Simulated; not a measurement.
CH5FSi and related structures: several calculations on one system

**1. Relaxation**

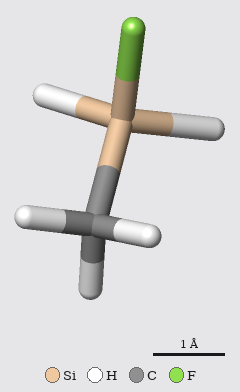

Starting structure of CH₅FSi. The picture is a stick view, seen from a free direction.

It is one of the separated products of a reaction.

Theory: RKS PBE0-D4/def2-TZVP.

Input
```yaml
crystal:
  periodic: [false, false, false]
  atoms:
    - {symbol: Si, position_ang: [-0.909775, -1.191150, -0.478528]}
    - {symbol: H, position_ang: [-1.978848, -2.013859, -1.098518]}
    - {symbol: H, position_ang: [-0.413761, -1.853656, 0.751976]}
    - {symbol: C, position_ang: [-1.444594, 0.552086, -0.177672]}
    - {symbol: F, position_ang: [0.321196, -1.190250, -1.530399]}
    - {symbol: H, position_ang: [-2.237432, 0.575421, 0.575383]}
    - {symbol: H, position_ang: [-0.603700, 1.148467, 0.183462]}
    - {symbol: H, position_ang: [-1.829737, 1.009253, -1.091866]}
basis:
  gaussian: {orbitals: def2-TZVP}
hamiltonian: {xc: pbe0, dispersion: d4}
relax: {f_tol: 0.005, max_steps: 200}
```

Run as
```bash
dft run in.yaml --threads 8 --pin off --events-out ev --progress --plain --max-ram 19148MiB
```

### Where does the relaxation end?

After 6 accepted moves (7 points after the start) the energy has fallen by 0.61 kJ/mol. The largest force component goes from 0.45 to 0.0033 eV/Å. The line search rejected the trial step at point 5 of the run, counted from 0. The largest move after the best rigid fit is that of H7, 0.046 Å. Largest moves by element: H 0.046 Å, F 0.029 Å, Si 0.018 Å, C 0.006 Å. Among the contacts that change: Si1–F5 1.619 → 1.604 Å, Si1–C4 1.848 → 1.853 Å. The run took 8.5 s on 8 threads of Arm Neoverse N1, with other jobs on the host.

History of the run:

```tsv
step	E − E(0), kJ/mol	largest force component, eV/Å	note
0	0.00	0.4460	
1	-0.40	0.2591	
2	-0.58	0.0393	
3	-0.59	0.0122	
4	-0.61	0.0240	
5	-0.60	0.0330	rejected
6	-0.61	0.0016	
7	-0.61	0.0033
```

The structure at the end:

```xyz
8

Si   -0.8977   -1.1955   -0.4907
H    -1.9961   -2.0127   -1.0657
H    -0.3926   -1.8377    0.7492
C    -1.4402    0.5490   -0.1788
F     0.3047   -1.1981   -1.5526
H    -2.2603    0.5612    0.5449
H    -0.6220    1.1488    0.2261
H    -1.7925    1.0213   -1.0985
```

**2. Relaxation**

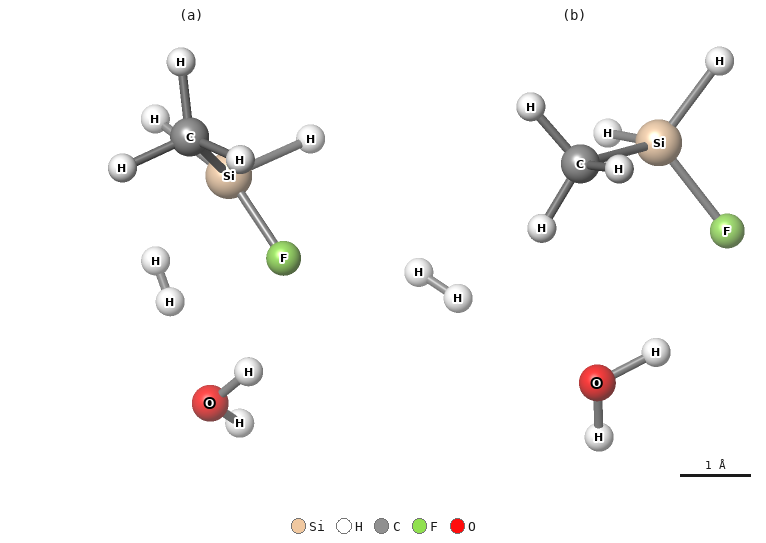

The structure of CH9FOSi (started from a transition state, displaced along its imaginary mode) before (left) and after (right) a relaxation, at one scale.

Style: ball-and-stick. Shown from a free direction.

Method: RKS PBE0-D4/def2-TZVP.

The input:
```yaml
crystal:
  periodic: [false, false, false]
  atoms:
    - {symbol: Si, position_ang: [-0.514230, -0.675226, 0.024826]}
    - {symbol: H, position_ang: [0.913989, -0.212977, 1.102012]}
    - {symbol: H, position_ang: [-0.493111, -2.031719, -0.576287]}
    - {symbol: H, position_ang: [-0.847060, -1.180381, 1.487207]}
    - {symbol: C, position_ang: [-1.907417, 0.546697, -0.123080]}
    - {symbol: H, position_ang: [1.929961, 0.544151, -0.761363]}
    - {symbol: F, position_ang: [0.308242, -0.121091, -1.113562]}
    - {symbol: H, position_ang: [1.413644, -0.001408, 0.789390]}
    - {symbol: O, position_ang: [2.514074, 0.697854, -0.161472]}
    - {symbol: H, position_ang: [-2.849936, 0.096836, 0.183173]}
    - {symbol: H, position_ang: [-1.730044, 1.411141, 0.524796]}
    - {symbol: H, position_ang: [-1.953831, 0.884319, -1.149708]}
    - {symbol: H, position_ang: [3.215620, 0.041804, -0.225933]}
basis:
  gaussian: {orbitals: def2-TZVP}
hamiltonian: {xc: pbe0, dispersion: d4}
relax: {f_tol: 0.005, max_steps: 200}
```

Run as
```bash
dft run in.yaml --threads 8 --pin off --events-out ev --progress --plain --max-ram 19148MiB
```

Summarise the run.

Answer. After 29 accepted moves (30 points after the start) the energy has fallen by 315.0 kJ/mol. Largest force component: 7.1 eV/Å at the start, 0.0022 eV/Å at the end. The line search rejected the trial step at point 23 of the run, counted from 0. H2 moves most after the best rigid fit: 1.77 Å. Largest moves by element: H 1.77 Å, F 1.14 Å, Si 0.83 Å, O 0.67 Å, C 0.46 Å. Among the contacts that change: Si1–H2 1.848 → 4.129 Å, Si1–H8 2.181 → 3.781 Å, H2–H8 0.626 → 0.749 Å, H6–O9 0.851 → 0.963 Å. Among the angles between lasting bonds that change: H4–Si1–F7 158.2° → 106.6°, H4–Si1–C5 97.2° → 112.5°, H3–Si1–H4 94.9° → 109.9°.

**3. Reaction**

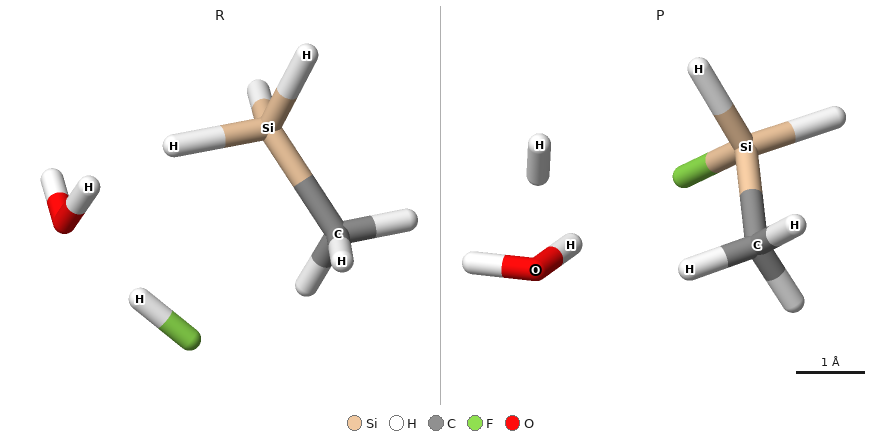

Reactant (R) and product (P) of one elementary step of CH₉FOSi. The picture is a stick view, seen at a tilt.

Stationary points at PBE0-D4/def2-TZVP, single-point energies with wB97X-V (def2-TZVPP where no basis is named). The energies are electronic, without zero-point or thermal terms, and both ends are the minima reached downhill from the saddle, with any fragments still in contact.

Question: Predict the saddle point between them and the barrier.

Answer: Counted by bonded pieces, R holds CH₆Si + HF + H₂O and P holds CH₅FSi + H₂ + H₂O. From R over the saddle to P, bonds form: F–Si (3.92 → 1.85 → 1.62 Å), H–H (1.91 → 1.03 → 0.75 Å), H–O (1.63 → 1.05 → 0.96 Å). Bonds break: H–Si (1.50 → 1.66 → 4.13 Å), F–H (0.95 → 1.37 → 2.03 Å), H–O (0.97 → 1.19 → 2.56 Å). The saddle has one imaginary mode, 909i cm⁻¹. With wB97X-V the barrier is 141.5 kJ/mol from R and 225.9 kJ/mol from P, and P lies 84.4 kJ/mol below R.

The saddle point in the same view, with dashed sticks for the bonds that form or break:

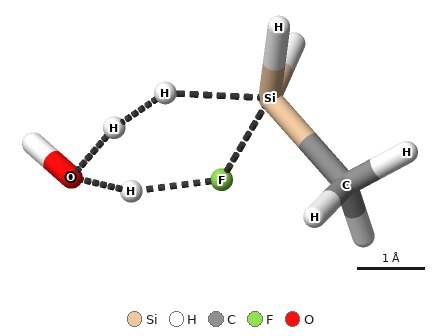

**4. Path**

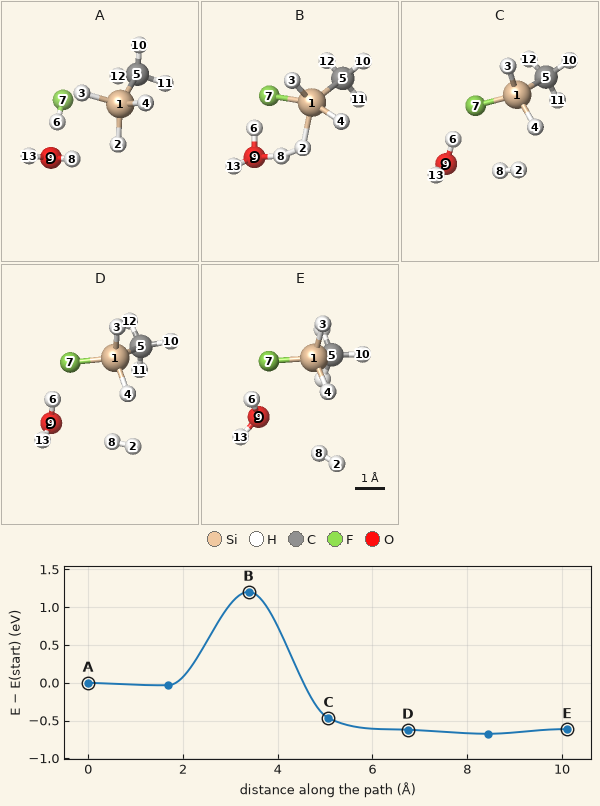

A search for the minimum-energy path of CH₉FOSi by the nudged elastic band. Images are numbered from 0 (start) to 6 (end). Frames A to E are images 0, 2, 3, 4, 6. A ball-and-stick model, seen from a free direction.

The calculation used an electronic-structure code, RKS PBE0-D4/def2-SVP.

The input:
```yaml
crystal:
  periodic: [false, false, false]
  atoms:
    - {symbol: Si, position_ang: [-0.759792, -0.819864, 0.900601]}
    - {symbol: H, position_ang: [0.376161, -0.113783, 1.578645]}
    - {symbol: H, position_ang: [-0.152051, -1.864803, 0.031380]}
    - {symbol: H, position_ang: [-1.530070, -1.497699, 1.976729]}
    - {symbol: C, position_ang: [-1.791273, 0.382463, -0.075406]}
    - {symbol: H, position_ang: [1.546074, 0.927495, -1.388331]}
    - {symbol: F, position_ang: [0.893655, 1.236804, -2.002396]}
    - {symbol: H, position_ang: [1.964719, 0.091765, 0.529374]}
    - {symbol: O, position_ang: [2.518435, 0.301202, -0.233642]}
    - {symbol: H, position_ang: [-2.625470, -0.134199, -0.555654]}
    - {symbol: H, position_ang: [-2.199780, 1.159351, 0.574525]}
    - {symbol: H, position_ang: [-1.182467, 0.854971, -0.849749]}
    - {symbol: H, position_ang: [2.941759, -0.523702, -0.486075]}
basis:
  gaussian: {orbitals: def2-SVP}
hamiltonian: {xc: pbe0, dispersion: d4}
neb:
  images: 5
  climbing: true
  max_iterations: 40
  initial_path: idpp
  final_atoms:
    - {symbol: Si, position_ang: [-0.909775, -1.191150, -0.478528]}
    - {symbol: H, position_ang: [1.149153, 0.413038, 2.720964]}
    - {symbol: H, position_ang: [-1.978848, -2.013859, -1.098518]}
    - {symbol: H, position_ang: [-0.413761, -1.853656, 0.751976]}
    - {symbol: C, position_ang: [-1.444594, 0.552086, -0.177672]}
    - {symbol: H, position_ang: [1.709274, 0.209748, -1.037768]}
    - {symbol: F, position_ang: [0.321196, -1.190250, -1.530399]}
    - {symbol: H, position_ang: [1.340767, 0.551136, 2.010696]}
    - {symbol: O, position_ang: [1.970803, 0.921786, -0.444376]}
    - {symbol: H, position_ang: [-2.237432, 0.575421, 0.575383]}
    - {symbol: H, position_ang: [-0.603700, 1.148467, 0.183462]}
    - {symbol: H, position_ang: [-1.829737, 1.009253, -1.091866]}
    - {symbol: H, position_ang: [2.926554, 0.867979, -0.383354]}
```

Launched with:
```bash
dft run in.yaml --threads 8 --pin off --events-out ev --progress --plain --max-ram 19148MiB
```

Describe the mechanism and the energy profile.

Forward barrier 1.20 eV, backward barrier 1.82 eV, with image 2 at the top; the reaction energy is −0.61 eV. Image 5 lies below both ends, at −0.67 eV, so an end isn't at the bottom of its valley. Breaking: H6–F7 (0.95 → 1.38 at the top → 2.03 Å), H8–O9 (0.97 → 1.20 at the top → 2.56 Å), Si1–H2 (1.50 → 1.68 at the top → 4.13 Å). Forming: H2–H8 (1.91 → 1.02 at the top → 0.75 Å), H6–O9 (1.63 → 1.04 at the top → 0.96 Å), Si1–F7 (3.92 → 1.85 at the top → 1.62 Å). The band converged in 26 iterations. The largest component of the band force went from 4 to 0.047 eV/Å. The climbing image converged on the top of the path. The largest force component is 0.25 eV/Å at the start and 0.91 eV/Å at the end; unless such forces sit on atoms held in place, that end is no minimum, and the barrier measured from it can be far off.

Cost: 3.4 min on 8 threads of Arm Neoverse N1, with other jobs on the host.
